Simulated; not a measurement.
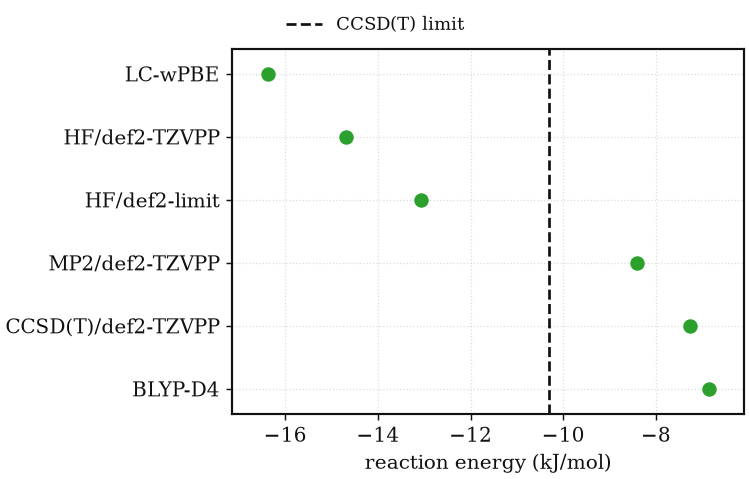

Electronic reaction energy of AlGeSiNH₈ ([AlH2][NH][SiH2][GeH3]) + H₂S (S) → AlH₃S ([AlH2][SH]) + GeSiNH₇ (N[SiH2][GeH3]) (SMILES in brackets) at several levels (functionals in def2-TZVPP unless a basis is named), isolated molecules at PBE0-D4 triple-zeta geometries, minima by their frequencies, no zero-point or thermal terms. The line is frozen-core CCSD(T) at the basis limit (MP2 extrapolated from triple and quadruple zeta, plus CCSD(T) less MP2 in a smaller set). No dispersion term is added to LC-wPBE. The distance of MP2/def2-TZVPP and CCSD(T)/def2-TZVPP to the limit includes basis error.

What do zero-point energy and temperature add?

Zero-point change 8.5 kJ/mol; at 298.15 K and 1 bar the CCSD(T) limit plus thermal terms gives an enthalpy of reaction of −3.7 and a free energy of −7.2 kJ/mol (harmonic PBE0-D4 modes, ideal gas).

What range do the values span, the line included?

From −16.4 kJ/mol (LC-wPBE) to −6.9 kJ/mol (BLYP-D4).

Note: no scalar relativity up to krypton; outer-core shells are correlated without core-valence functions, which makes the correlated values less sure; one conformer of each flexible molecule.
